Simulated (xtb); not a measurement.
## Run report: SiAsNH₅ (charge −1), single-point calculation (part 1 of 2)

System: SiAsNH₅, charge −1, SMILES N[SiH-][AsH2].
Method: GFN1-xTB (xtb 6.7.1).

The run did not end well. The geometry comes from this level: GFN2-xTB.

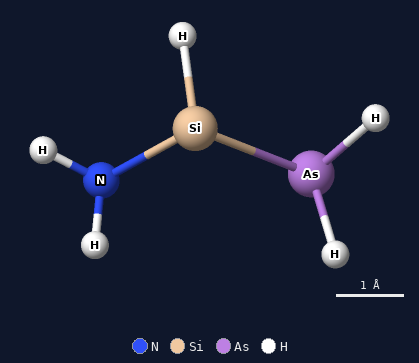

The input geometry (ball-and-stick view, seen on its broad side). Bond lengths as drawn: As–H 1.52 to 1.54 Å, As–Si 2.34 Å, H–N 1.01 Å, H–Si 1.55 Å and N–Si 1.83 Å.

**Input (struc.xyz)**
```
8

N     -0.83807000     0.86447000    -1.04331000
Si     0.18164000     0.66662000     0.46299000
As     0.69357000    -1.61074000     0.25959000
H     -1.79718000     0.59236000    -0.85306000
H     -0.87620000     1.83972000    -1.31345000
H      1.48617000     1.16594000    -0.20156000
H      1.59301000    -1.48390000     1.48359000
H     -0.44293000    -2.03446000     1.20520000
```

**File input.inp**
```
$scc
   guess=sad
$end
```

Machine: 1 thread of Intel Xeon @ 2.70GHz, 189 GiB of memory available, shared host.

Launch command:
```bash
xtb struc.xyz --gfn 1 -I input.inp -c -1 > struc.out 2> xtb.err
```

**The program's output**
```
* xtb version 6.7.1
   ID    Z sym.   atoms
    1    7 N      1
    2   14 Si     2
    3   33 As     3
    4    1 H      4-8

           -------------------------------------------------
          |                Calculation Setup                |
           -------------------------------------------------

          program call               : xtb struc.xyz --gfn 1 -I input.inp -c -1
          coordinate file            : struc.xyz
          omp threads                :                     1

           -------------------------------------------------
          |                 G F N 1 - x T B                 |
           -------------------------------------------------

      * Hamiltonian:
        H0-scaling (s, p, d)           1.850000    2.250000    2.000000
        zeta-weighting                 0.000000
      * Dispersion:
        s8                             2.400000
        a1                             0.630000
        a2                             5.000000
        s9                             0.000000
      * Repulsion:
        kExp                           1.500000
        rExp                           1.000000
      * Coulomb:
        alpha                          2.000000
        third order                    atomic
        anisotropic                    false
      * Halogen bond correction:
        rad-scale                      1.300000
        damping                        0.440000

          ...................................................
          :                      SETUP                      :
          :.................................................:
          :  # basis functions                  34          :
          :  # atomic orbitals                  32          :
          :  # shells                           18          :
          :  # electrons                        20          :
          :  # halogen bonds                     0          :
          :  max. iterations                   250          :
          :  Hamiltonian                  GFN1-xTB          :
          :  restarted?                      false          :
          :  GBSA solvation                  false          :
          :  PC potential                    false          :
          :  electronic temp.          300.0000000     K    :
          :  accuracy                    1.0000000          :
          :  -> integral cutoff          0.2500000E+02      :
          :  -> integral neglect         0.1000000E-07      :
          :  -> SCF convergence          0.1000000E-05 Eh   :
          :  -> wf. convergence          0.2000000E-04 e    :
          :  Broyden damping             0.4000000          :
          :  net charge                         -1          :
          :  unpaired electrons                  0          :
          ...................................................

 iter      E             dE          RMSdq      gap      omega  full diag
   1    -10.1663101 -0.101663E+02  0.689E+00    3.01       0.0  T
   2    -10.0394001  0.126910E+00  0.512E+00    2.27       1.0  T
   3    -10.2062458 -0.166846E+00  0.401E+00    3.08       1.0  T
   4    -10.3747491 -0.168503E+00  0.159E+00    3.43       1.0  T
   5    -10.3901813 -0.154322E-01  0.153E+00    3.46       1.0  T
   6    -10.3733996  0.167817E-01  0.163E+00    3.42       1.0  T
   7    -11.1948497 -0.821450E+00  0.520E+00    2.80       1.0  T
   8    -56.4621746 -0.452673E+02  0.258E+01    0.31       1.0  T
   9    -10.9724697  0.454897E+02  0.477E+00    2.92       1.0  T
  10    -10.5065977  0.465872E+00  0.287E+00    3.34       1.0  T
  11    -10.3852096  0.121388E+00  0.201E+00    3.57       1.0  T
  12    -10.3529247  0.322848E-01  0.419E+00    3.34       1.0  T
  13    -11.5644415 -0.121152E+01  0.149E+01    2.22       1.0  T
  14    -13.8956265 -0.233118E+01  0.184E+01    2.15       1.0  T
  15    -75.9660743 -0.620704E+02  0.378E+01    0.56       1.0  T
  16    -65.3356545  0.106304E+02  0.359E+01    0.32       1.0  T
  17    -77.9165142 -0.125809E+02  0.382E+01    0.51       1.0  T
  18   -117.3987734 -0.394823E+02  0.441E+01    0.73       1.0  T
  19    -10.3329307  0.107066E+03  0.475E+00    3.39       1.0  T
  20    -30.5348287 -0.202019E+02  0.277E+01    1.02       1.0  T
  21   -140.2603063 -0.109725E+03  0.471E+01    0.75       1.0  T
  22    -10.2984090  0.129962E+03  0.926E+00    3.00       1.0  T
  23    -10.3479467 -0.495377E-01  0.496E+00    3.41       1.0  T
  24    -10.3343147  0.136320E-01  0.650E+00    3.30       1.0  T
  25    -10.3425952 -0.828051E-02  0.574E+00    3.38       1.0  T
  26    -10.3444828 -0.188761E-02  0.555E+00    3.40       1.0  T
  27    -10.3500486 -0.556572E-02  0.483E+00    3.44       1.0  T
  28    -10.3524691 -0.242051E-02  0.415E+00    3.45       1.0  T
  29    -10.3561256 -0.365652E-02  0.343E+00    3.50       1.0  T
  30    -10.3770013 -0.208757E-01  0.312E+00    3.62       1.0  T
  31    -11.3228679 -0.945867E+00  0.627E+00    2.80       1.0  T
  32    -37.8226659 -0.264998E+02  0.202E+01    0.45       1.0  T
  33    -10.3339027  0.274888E+02  0.741E+00    3.22       1.0  T
  34    -15.6445571 -0.531065E+01  0.104E+01    2.29       1.0  T
  35   -140.5742857 -0.124930E+03  0.371E+01    1.99       1.0  T
  36   -169.2956073 -0.287213E+02  0.512E+01    1.16       1.0  T
  37    -10.3660680  0.158930E+03  0.610E+00    3.55       1.0  T
  38   -133.2775583 -0.122911E+03  0.362E+01    1.99       1.0  T
  39    -10.3549313  0.122923E+03  0.104E+01    3.29       1.0  T
  40    -91.8630989 -0.815082E+02  0.308E+01    1.18       1.0  T
  41    -10.3299461  0.815332E+02  0.491E+00    3.28       1.0  T
  42   -145.0567629 -0.134727E+03  0.370E+01    1.98       1.0  T
  43    -10.3675410  0.134689E+03  0.122E+01    3.13       1.0  T
  44    -16.8369756 -0.646943E+01  0.112E+01    2.14       1.0  T
  45   -142.8345238 -0.125998E+03  0.363E+01    1.70       1.0  T
  46    -10.3327758  0.132502E+03  0.686E+00    3.40       1.0  T
  47   -167.3016688 -0.156969E+03  0.380E+01    2.04       1.0  T
  48    -10.3219689  0.156980E+03  0.107E+01    3.51       1.0  T
  49   -129.7982714 -0.119476E+03  0.346E+01    1.52       1.0  T
  50    -10.2812986  0.119517E+03  0.561E+00    3.19       1.0  T
  51   -176.5320868 -0.166251E+03  0.385E+01    2.17       1.0  T
  52    -10.3047162  0.166227E+03  0.763E+00    3.23       1.0  T
  53   -148.1517746 -0.137847E+03  0.363E+01    1.56       1.0  T
  54    -10.2837178  0.137868E+03  0.568E+00    3.21       1.0  T
  55   -156.2905086 -0.146007E+03  0.372E+01    1.65       1.0  T
  56    -10.2965303  0.145994E+03  0.559E+00    3.28       1.0  T
  57   -127.7141103 -0.117418E+03  0.349E+01    1.41       1.0  T
  58    -10.3300778  0.117384E+03  0.465E+00    3.38       1.0  T
  59    -84.7108517 -0.743808E+02  0.299E+01    0.97       1.0  T
  60    -10.3393714  0.743715E+02  0.761E+00    3.35       1.0  T
  61    -11.7803636 -0.144099E+01  0.766E+00    2.76       1.0  T
  62    -22.4364121 -0.106560E+02  0.141E+01    1.47       1.0  T
  63    -10.4325161  0.120039E+02  0.469E+00    3.63       1.0  T
  64    -16.6343411 -0.620182E+01  0.111E+01    2.00       1.0  T
  65    -16.9874413 -0.353100E+00  0.113E+01    1.92       1.0  T
  66    -17.8529417 -0.865500E+00  0.118E+01    1.83       1.0  T
  67    -18.7951062 -0.942165E+00  0.123E+01    1.74       1.0  T
  68    -20.7374111 -0.194230E+01  0.133E+01    1.58       1.0  T
  69    -19.1000133  0.163740E+01  0.125E+01    1.71       1.0  T
  70    -40.9714884 -0.218715E+02  0.210E+01    0.57       1.0  T
  71    -10.3708474  0.306006E+02  0.384E+00    3.67       1.0  T
  72    -23.3034647 -0.129326E+02  0.145E+01    1.42       1.0  T
  73    -17.7612099  0.554225E+01  0.118E+01    1.86       1.0  T
  74    -84.7606749 -0.669995E+02  0.304E+01    0.97       1.0  T
  75    -10.3620353  0.743986E+02  0.287E+00    3.55       1.0  T
  76    -18.4444841 -0.808245E+01  0.123E+01    1.78       1.0  T
  77    -34.6434847 -0.161990E+02  0.193E+01    0.75       1.0  T
  78    -10.5038939  0.241396E+02  0.416E+00    3.40       1.0  T
  79    -12.7150854 -0.221119E+01  0.820E+00    2.43       1.0  T
  80    -33.5424565 -0.208274E+02  0.188E+01    0.80       1.0  T
  81    -10.9767022  0.225658E+02  0.584E+00    3.02       1.0  T
  82    -25.0458411 -0.140691E+02  0.154E+01    1.25       1.0  T
  83    -22.0814985  0.296434E+01  0.140E+01    1.45       1.0  T
  84    -62.2952342 -0.402137E+02  0.264E+01    0.61       1.0  T
  85    -10.3685815  0.519267E+02  0.322E+00    3.62       1.0  T
  86    -16.9548720 -0.658629E+01  0.114E+01    1.97       1.0  T
  87    -68.0514287 -0.510966E+02  0.278E+01    0.69       1.0  T
  88    -10.3713897  0.576800E+02  0.279E+00    3.58       1.0  T
  89    -11.6215196 -0.125013E+01  0.669E+00    2.70       1.0  T
  90    -17.5330476 -0.591153E+01  0.118E+01    1.80       1.0  T
  91    -25.8626834 -0.832964E+01  0.160E+01    1.16       1.0  T
  92    -13.5881842  0.122745E+02  0.886E+00    2.20       1.0  T
  93    -28.4434801 -0.148553E+02  0.170E+01    1.02       1.0  T
  94    -13.4841716  0.149593E+02  0.879E+00    2.23       1.0  T
  95    -39.5118360 -0.260277E+02  0.208E+01    0.63       1.0  T
  96    -11.1665248  0.283453E+02  0.609E+00    2.91       1.0  T
  97    -27.1079529 -0.159414E+02  0.162E+01    1.13       1.0  T
  98    -26.2544910  0.853462E+00  0.159E+01    1.17       1.0  T
  99    -86.5957430 -0.603413E+02  0.307E+01    0.99       1.0  T
 100    -10.6143789  0.759814E+02  0.420E+00    3.34       1.0  T
 101    -67.5017220 -0.568873E+02  0.276E+01    0.63       1.0  T
 102    -10.4355238  0.570662E+02  0.361E+00    3.52       1.0  T
 103    -16.3692426 -0.593372E+01  0.110E+01    1.97       1.0  T
 104    -70.4883897 -0.541191E+02  0.284E+01    0.78       1.0  T
 105    -10.3984716  0.600899E+02  0.265E+00    3.57       1.0  T
 106    -13.1079168 -0.270945E+01  0.838E+00    2.33       1.0  T
 107    -31.0591979 -0.179513E+02  0.182E+01    0.88       1.0  T
 108    -12.4001395  0.186591E+02  0.760E+00    2.37       1.0  T
 109    -23.0824503 -0.106823E+02  0.147E+01    1.30       1.0  T
 110    -21.7268444  0.135561E+01  0.140E+01    1.39       1.0  T
 111    -25.8676131 -0.414077E+01  0.159E+01    1.14       1.0  T
 112    -20.1368770  0.573074E+01  0.131E+01    1.52       1.0  T
 113    -44.9657443 -0.248289E+02  0.224E+01    0.59       1.0  T
 114    -10.8121505  0.341536E+02  0.521E+00    3.15       1.0  T
 115    -27.4834355 -0.166713E+02  0.164E+01    1.09       1.0  T
 116    -51.6574452 -0.241740E+02  0.241E+01    0.49       1.0  T
 117    -11.0161492  0.406413E+02  0.575E+00    3.02       1.0  T
 118    -28.9417937 -0.179256E+02  0.171E+01    1.00       1.0  T
 119    -40.3773290 -0.114355E+02  0.211E+01    0.55       1.0  T
 120    -15.4448302  0.249325E+02  0.103E+01    2.07       1.0  T
 121    -75.2140248 -0.597692E+02  0.290E+01    0.83       1.0  T
 122    -10.5961369  0.646179E+02  0.419E+00    3.33       1.0  T
 123    -19.5842911 -0.898815E+01  0.129E+01    1.68       1.0  T
 124    -60.2645292 -0.406802E+02  0.264E+01    0.58       1.0  T
 125    -10.6177560  0.496468E+02  0.434E+00    3.27       1.0  T
 126    -13.1289131 -0.251116E+01  0.845E+00    2.38       1.0  T
 127    -29.3560888 -0.162272E+02  0.175E+01    0.96       1.0  T
 128    -18.2324150  0.111237E+02  0.121E+01    1.70       1.0  T
 129    -37.8700235 -0.196376E+02  0.205E+01    0.66       1.0  T
 130    -12.6445882  0.252254E+02  0.789E+00    2.39       1.0  T
 131    -30.4897156 -0.178451E+02  0.178E+01    0.91       1.0  T
 132    -20.2470946  0.102426E+02  0.132E+01    1.55       1.0  T
 133    -49.0595436 -0.288124E+02  0.236E+01    0.53       1.0  T
```

Timing: the xtb run behind this (8 atoms in its input) lasted 0.44 s of wall time on one thread of Intel Xeon at 2.7 GHz. The machine was shared, so the time is rough.
